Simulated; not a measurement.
```sh
dft run in.yaml --threads 2 --pin off --events-out ev --progress --plain --max-ram 4352MiB
```

```yaml
crystal:
  periodic: [false, false, false]
  atoms:
    - {symbol: S, position_ang: [-1.659954, -0.196415, -0.087209]}
    - {symbol: C, position_ang: [-0.040885, 0.177977, 0.598125]}
    - {symbol: Se, position_ang: [1.460845, -0.950755, 0.051685]}
    - {symbol: H, position_ang: [-1.375461, 0.139706, -1.354885]}
    - {symbol: H, position_ang: [-0.129305, 0.021672, 1.673297]}
    - {symbol: H, position_ang: [0.224916, 1.218988, 0.431894]}
    - {symbol: H, position_ang: [1.519844, -0.411183, -1.312897]}
basis:
  gaussian: {orbitals: def2-TZVPP}
hamiltonian: {xc: pbe0, dispersion: d4}
output: {orbitals: {seedname: orbitals}}
```

What structure does this define?

Formula CH₄SSe. As SMILES it reads `SC[SeH]`. It has no ring. Among its groups: thiol. The point group is C1. Coordination: 1 S bent; 1 C tetrahedral; 1 Se bent.

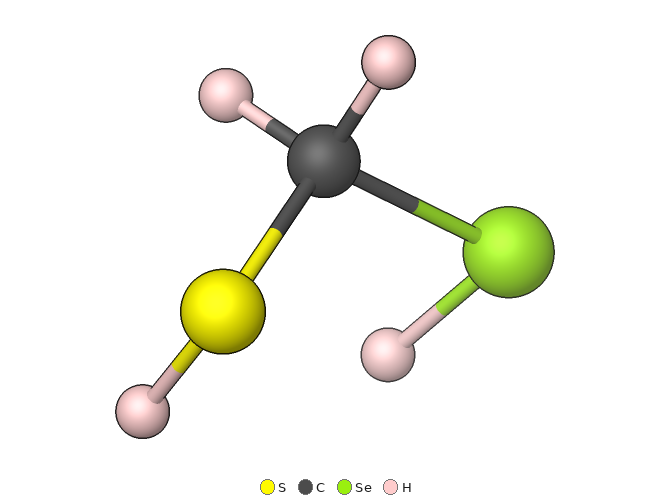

Timing: a run of the PBE0-D4/def2-TZVPP calculation behind this (7 atoms in its input) took 4.2 s (wall time) on 2 threads of Intel Xeon Platinum 8259CL. The host was shared, so the time is rough. The program was a development build.
